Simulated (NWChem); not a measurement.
Polarizability calculation, with input and output: CsI

CsI, SMILES [I][Cs], computed with Slater/6-31G*/SBKJC-VDZ, RKS, core potentials sbkjc ecp (NWChem 7.3.0).

Some settings of this run were made unusual or wrong on purpose.

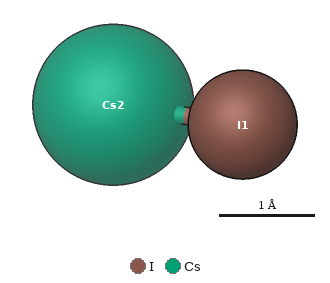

Figure 1. The structure as given in the input (ball-and-stick view, seen at a tilt; atoms are numbered from 1 in the order of the input). Sticks mark near contacts. Bond lengths as drawn: Cs–I 1.66 Å.

### Input
```
start a
title "CsI"
memory 2200 mb

geometry noautosym nocenter noautoz
  I     0.000000    0.000000    0.000000
  Cs    0.000000    0.000000    1.657596
end

basis cartesian
  * library 6-31G* except Cs I
  Cs library "sbkjc vdz ecp"
  I library "sbkjc vdz ecp"
end

ecp
  I library "sbkjc ecp"
  Cs library "sbkjc ecp"
end

dft
  xc slater
  mult 1
  grid medium
  maxiter 50
  mulliken
  print low
end

property
  response 1 0.0428
end

task dft property
```

Run as:
```bash
nwchem a.nw > a.out
```

### Output
```
Northwest Computational Chemistry Package (NWChem) 7.3.0
             --------------------------------------------------------

           Job information
           ---------------

    nwchem branch   = 7.3.0
    use scalapack   = T
    input           = a.nw
    prefix          = a.
    data base       = ./a.db
    status          = startup
    nproc           =        1

           Memory information
           ------------------

    heap     =     72089596 doubles =      550.0 Mbytes
    stack    =     72089601 doubles =      550.0 Mbytes
    global   =    144179200 doubles =     1100.0 Mbytes (distinct from heap & stack)
    total    =    288358397 doubles =     2200.0 Mbytes
    verify   = yes
    hardfail = no

           Directory information
           ---------------------

  0 permanent = .
  0 scratch   = .

                                NWChem Input Module
                                -------------------

                                        CsI
                                        ---

 Scaling coordinates for geometry "geometry" by  1.889725989
 (inverse scale =  0.529177249)

                             Geometry "geometry" -> ""
                             -------------------------

 Output coordinates in angstroms (scale by  1.889725989 to convert to a.u.)

  No.       Tag          Charge          X              Y              Z
 ---- ---------------- ---------- -------------- -------------- --------------
    1 I                   53.0000     0.00000000     0.00000000     0.00000000
    2 Cs                  55.0000     0.00000000     0.00000000     1.65759600

      Atomic Mass
      -----------

      I                126.900400
      Cs               132.905100

 Effective nuclear repulsion energy (a.u.)     930.5956824426

            Nuclear Dipole moment (a.u.)
            ----------------------------
        X                 Y               Z
 ---------------- ---------------- ----------------
     0.0000000000     0.0000000000   172.2821231871

            XYZ format geometry
            -------------------
     2
 geometry
 I                     0.00000000     0.00000000     0.00000000
 Cs                    0.00000000     0.00000000     1.65759600

 ==============================================================================
                                internuclear distances
 ------------------------------------------------------------------------------
       center one      |      center two      | atomic units |  angstroms
 ------------------------------------------------------------------------------
    2 Cs               |   1 I                |     3.13240  |     1.65760
 ------------------------------------------------------------------------------
                         number of included internuclear distances:          1
 ==============================================================================

 Summary of "ao basis" -> "" (cartesian)
 ------------------------------------------------------------------------------
       Tag                 Description            Shells   Functions and Types
 ---------------- ------------------------------  ------  ---------------------
 Cs                      sbkjc vdz ecp               4        8   2s2p
 I                       sbkjc vdz ecp               4        8   2s2p
 *                           6-31G*                all atoms except CsI

                 ECP       "ecp basis" -> "" (cartesian)
                -----
  [basis functions not shown]

                              NWChem Property Module
                              ----------------------

                                        CsI

                                 NWChem DFT Module
                                 -----------------

                                        CsI

                      Basis "ao basis" -> "ao basis" (cartesian)
                      -----
  [basis functions not shown]

 Summary of "ao basis" -> "ao basis" (cartesian)
 ------------------------------------------------------------------------------
       Tag                 Description            Shells   Functions and Types
 ---------------- ------------------------------  ------  ---------------------
 Cs                      sbkjc vdz ecp               4        8   2s2p
 I                       sbkjc vdz ecp               4        8   2s2p

  Caching 1-el integrals
   Time after variat. SCF:      0.0

     ---------------------------------------------
      Total Density - Mulliken Population Analysis
     ---------------------------------------------

    Atom       Charge   Shell Charges
 -----------   ------   -------------------------------------------------------
    1 I    7     7.83   1.87  6.53  0.03 -0.60
    2 Cs   1     0.17   0.29 -0.01 -0.11  0.00
   Time prior to 1st pass:      0.0

           Memory utilization after 1st SCF pass:
           Heap Space remaining (MW):       37.88            37879212
          Stack Space remaining (MW):       72.09            72089388

   convergence    iter        energy       DeltaE   RMS-Dens  Diis-err    time
 ---------------- ----- ----------------- --------- --------- ---------  ------
 d= 0,ls=0.0,diis     1     -9.5092437935 -1.17D+01  3.67D-01  9.93D-01     0.2
 d= 0,ls=0.0,diis     2     -7.1756003845  2.33D+00  2.93D-01  5.85D+00     0.2
 d= 0,ls=0.0,diis     3    -10.2112791999 -3.04D+00  1.03D-01  1.10D-01     0.2
 d= 0,ls=0.0,diis     4    -10.2503082453 -3.90D-02  5.87D-02  5.38D-03     0.2
 d= 0,ls=0.0,diis     5    -10.2531855363 -2.88D-03  5.75D-03  4.55D-05     0.2
  Resetting Diis
 d= 0,ls=0.0,diis     6    -10.2532140614 -2.85D-05  1.73D-03  1.97D-06     0.3
 d= 0,ls=0.0,diis     7    -10.2532153737 -1.31D-06  1.72D-04  8.86D-08     0.3
 d= 0,ls=0.0,diis     8    -10.2532153978 -2.41D-08  1.31D-04  3.09D-08     0.3
 d= 0,ls=0.0,diis     9    -10.2532154146 -1.68D-08  9.19D-06  2.89D-10     0.3

         Total DFT energy =      -10.253215414567
      One electron energy =      -20.846348455522
           Coulomb energy =       10.219387642351
    Exchange-Corr. energy =       -1.860961214466
 Nuclear repulsion energy =        2.234706613070

 Numeric. integr. density =        8.000103050950

     Total iterative time =      0.3s

     ---------------------------------------------
      Total Density - Mulliken Population Analysis
     ---------------------------------------------

    Atom       Charge   Shell Charges
 -----------   ------   -------------------------------------------------------
    1 I    7     6.20   1.66  4.20 -0.04  0.38
    2 Cs   1     1.80   2.55 -0.11 -0.68  0.04

     -------------------------------------------
      Total Density - Lowdin Population Analysis
     -------------------------------------------

    Atom       Charge   Shell Charges
 -----------   ------   -------------------------------------------------------
    1 I    7     6.36   1.31  3.58  0.52  0.95
    2 Cs   1     1.64   1.53  0.03  0.06  0.01
 *** CALLING NEW AORESP DRIVER FOR CLOSED AND OPEN SHELLS ***
 Entering AOResponse driver routine

          ****************
          *** RESPONSE ***
          ****************

          -----------------------------------------------
          Solving response equations for perturbing field
          -----------------------------------------------

 number of frequencies:     1
 frequency in a.u.:  0.4280000E-01
 Perturbing field: electric
 Using El. Dipole Length Gauge

 Setting up CPKS with frequency omega =      0.04280000 a.u.

                            NWChem Dynamic CPHF Module
                            --------------------------

    scftype = RHF
    nclosed =    4
      nopen =    0
  variables =       96
  num. vecs =        3
  tolerance =   1.0D-04
  max. iter =   50

 Grid integrated density:       8.000103051299
 Requested integration accuracy:   0.10E-05
 SCF residual:    3.5508916771106271E-006

Iterative solution of linear equations
  No. of variables       96
  No. of equations        3
  Maximum subspace       30
       Convergence  1.0D-04
        Start time      0.4

 ga_lkain filestub:cphf_sol
 ga_lkain filesoln:./a.cphf_sol

   iter   nsub   residual    time
   ----  ------  --------  ---------
     1      3    2.34D+01       0.4
     2      6    6.27D-01       0.5
     3      9    1.47D+01       0.5
     4     12    1.02D-01       0.5
     5     15    4.35D-02       0.6
     6     18    8.04D-04       0.6
     7     21    1.36D-06       0.7

 Electric Dipole Response Matrix (nonzero elements):

              1        2        3
    1  412.3281  -0.0000   0.0000
    2   -0.0000 412.3281   0.0000
    3    0.0000   0.0000 355.5904

 ------------------------------------------
 average:       393.41555 + I       0.00000

 DFT Linear Response polarizability / au
 Frequency  =       0.0428000 / au
 Wavelength =    1064.5643224 / nm
              X              Y              Z
 -----------------------------------------------
 X     412.3281262     -0.0000000      0.0000147
 Y      -0.0000000    412.3281258      0.0000145
 Z       0.0000147      0.0000145    355.5903989
 -----------------------------------------------
 Eigenvalues =     412.3281262    412.3281258    355.5903989
 Isotropic   =     393.4155503
 Anisotropic =      56.7377272
 -----------------------------------------------

 Magnetic Dipole Response Matrix (nonzero elements):
 Optical rotation tensor Beta

              1        2        3
    1    0.0000 408.8345  -0.0004
    2 -408.8345  -0.0000   0.0004
    3    0.0003  -0.0003  -0.0000

 ------------------------------------------
 average:        -0.00000 + I       0.00000

 Exiting AOResponse driver routine

 Task  times  cpu:        0.7s     wall:        0.7s
 Total times  cpu:        0.7s     wall:        0.7s
```

### Outcome

- outcome: converged
- total energy: −10.253215 hartree
- hardware: 1 thread of Intel Xeon (Granite Rapids), 64 GiB of memory available, shared host
- wall time: 1.2 s
- peak memory: 0.11 GiB

### Diagnosis

Some settings of this run were drawn to be unusual or wrong (geometry set to all distances times 0.5 (from measured bond length)). It converged; results that depend on the unusual settings are not reference values.
